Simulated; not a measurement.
**C3H5N (isocyanoethane): B2PLYP/cc-pVDZ**

What is the electronic atomisation energy of C3H5N (isocyanoethane) at B2PLYP/cc-pVDZ? 

The results are computed with an electronic-structure code.

49 further runs of the same task are left out: 49 set aside as unsound or not needed.

## Step 1: The molecule

C3H5N: 9 atoms, total charge 0, spin state singlet. As SMILES, `[C-]#[N+]CC`. The coordinates come from a PBE0-D4/def2-TZVP relaxation.

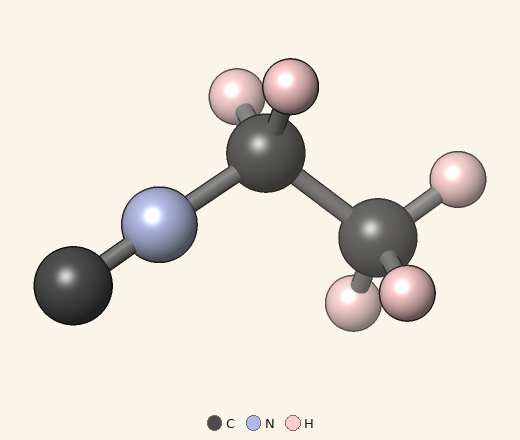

The structure, seen from a chosen angle (carbon dark grey, nitrogen light blue, hydrogen pink).

## Step 2: The energy at B2PLYP/cc-pVDZ

File molecule.yaml:

```yaml
crystal:
  periodic: [false, false, false]
  atoms:
    - {symbol: C, position_ang: [1.232650, 0.046730, -2.266050]}
    - {symbol: "N", position_ang: [0.858980, 0.253530, -1.182610]}
    - {symbol: C, position_ang: [0.382160, 0.480090, 0.131970]}
    - {symbol: C, position_ang: [-0.724640, -0.489270, 0.504440]}
    - {symbol: H, position_ang: [1.227830, 0.386240, 0.818170]}
    - {symbol: H, position_ang: [0.029280, 1.513070, 0.189220]}
    - {symbol: H, position_ang: [-0.368360, -1.519080, 0.457970]}
    - {symbol: H, position_ang: [-1.572560, -0.386940, -0.173920]}
    - {symbol: H, position_ang: [-1.065320, -0.284360, 1.520790]}
basis:
  gaussian: {orbitals: cc-pVDZ}
magnetization: {spin_polarized: false}
hamiltonian: {xc: {name: B2PLYP}}
correlation: {frozen_orbitals: {C: 1, H: 0, "N": 1}}
accuracy: high
output: {orbitals: {seedname: orbitals}}
```

Started as:

```sh
$ dft run molecule.yaml --threads 1 --pin off --max-ram 3480MiB --events-out events.jsonl --progress --plain --runs-dir runs
```

The program printed:

```text
Warning: RAYON_NUM_THREADS=1 ignored (pool sized by the plan → 1); use --threads N
Functional definition: B2PLYP
  name "B2PLYP"
  parameter a = 0.53
  parameter c = 0.27
  exchange = (1 - a)*b88_x + a*exact_x
  correlation = (1 - c)*lyp_c + c*(mp2_os + mp2_ss)
1939 factors; integrals over basis functions are off by at most 3.4e-9 eV
mean field evaluation 1: about -4668.7647 eV, gradient 3.3e1 eV
mean field evaluation 2: about -4668.7637 eV, gradient 3.3e1 eV
mean field evaluation 4: about -4671.2205 eV, gradient 7.9e0 eV
mean field evaluation 8: about -4671.3500 eV, gradient 5.6e-2 eV
mean field evaluation 16: about -4671.3500 eV, gradient 2.8e-6 eV
mean field -4671.35003230 eV, -171.6689473324 hartree, gradient 2.5e-8 eV, S^2 0.000000; 0 other end points of the search recorded, 0 dependent functions left out
4 core orbitals not correlated: weight in the atoms' cores, before any rotation towards them, 1.000 or more for the frozen orbitals, at most 0.000 for the correlated occupied ones
reference -4671.35005690 eV, -171.6689482364 hartree; 11, 11 occupied and 66, 66 virtual orbitals, 1939 factors
second order -18.59606381 eV of doubles, -0.00000000 eV of singles
Total energy: -4676.37099413 eV, -171.8534642763 hartree
```

Run time: 7.5 s. Hardware: 1 thread of Arm Neoverse V1, shared host; peak memory 0.24 GiB.

## Step 3: The C atom, same level

File input.yaml:

```yaml
crystal:
  periodic: [false, false, false]
  atoms:
    - {symbol: C, position_ang: [0.000000, 0.000000, 0.000000]}
basis:
  gaussian:
    orbitals: cc-pVDZ
accuracy: high
magnetization:
  spin_polarized: true
  initial_magnetization: 2
hamiltonian:
  xc: {name: B2PLYP}
correlation:
  frozen_orbitals: {C: 1}
```

Run the same way, it converges to -37.81596 Eh (log not shown).

## Step 4: The H atom at the same level

File run.yaml:

```yaml
crystal:
  periodic: [false, false, false]
  atoms:
    - {symbol: H, position_ang: [0.000000, 0.000000, 0.000000]}
basis:
  gaussian: {orbitals: cc-pVDZ}
magnetization: {spin_polarized: true, initial_magnetization: 1}
hamiltonian: {xc: {name: B2PLYP}}
correlation: {frozen_orbitals: {H: 0}}
accuracy: high
```

Run the same way, it converges to -0.49793 Eh (log not shown).

## Step 5: The N atom

File molecule.yaml:

```yaml
crystal:
  periodic: [false, false, false]
  atoms:
    - {symbol: "N", position_ang: [0.000000, 0.000000, 0.000000]}
basis:
  gaussian:
    orbitals: cc-pVDZ
correlation:
  frozen_orbitals: {"N": 1}
hamiltonian:
  xc: {name: B2PLYP}
accuracy: high
magnetization:
  spin_polarized: true
  initial_magnetization: 3
```

Started as:

```sh
$ dft run molecule.yaml --threads 1 --pin off --max-ram 3480MiB --events-out events.jsonl --progress --plain --runs-dir runs
```

The program printed, shortened:

```text
Warning: RAYON_NUM_THREADS=1 ignored (pool sized by the plan → 1); use --threads N
[... 6 set-up lines as earlier in the session ...]
96 factors; integrals over basis functions are off by at most 1.2e-9 eV
mean field evaluation 1: about -1483.6893 eV, gradient 3.1e0 eV
mean field evaluation 2: about -1483.6894 eV, gradient 3.1e0 eV
mean field evaluation 4: about -1483.7335 eV, gradient 1.7e-1 eV
mean field evaluation 8: about -1483.7337 eV, gradient 4.4e-6 eV
mean field -1483.73368786 eV, -54.5262073180 hartree, gradient 1.9e-9 eV, S^2 3.752593; 0 other end points of the search recorded, 0 dependent functions left out
1 core orbitals not correlated: weight in the atoms' cores, before any rotation towards them, 1.000 or more for the frozen orbitals, at most 0.000 for the correlated occupied ones
reference -1483.73369952 eV, -54.5262077467 hartree; 4, 1 occupied and 9, 12 virtual orbitals, 96 factors
second order -2.27007127 eV of doubles, -0.00000000 eV of singles
Total energy: -1484.34661877 eV, -54.5487321134 hartree
```

Run time: 0.32 s. Hardware: 1 thread of Arm Neoverse V1, shared host.

## Step 6: What came out

Level: B2PLYP/cc-pVDZ, 4 core orbitals frozen.

| quantity | value |
| --- | --- |
| molecule: total energy | -171.85346 Eh |
| molecule: HOMO energy (SCF part's orbitals) | -9.91 eV |
| molecule: LUMO energy (SCF part's orbitals) | 2.36 eV |
| molecule: HOMO–LUMO gap (SCF part's orbitals) | 12.27 eV |
| C atom: total energy | -37.81596 Eh |
| C atom: ⟨S²⟩ | 2.004 |
| H atom: total energy | -0.49793 Eh |
| H atom: ⟨S²⟩ | 0.750 |
| N atom: total energy | -54.54873 Eh |
| N atom: ⟨S²⟩ | 3.753 |
| electronic atomisation energy | 37.204 eV |

What this shows: Taking the molecule apart into free atoms costs 37.20 eV (858 kcal/mol), before zero-point energy and without spin-orbit coupling.
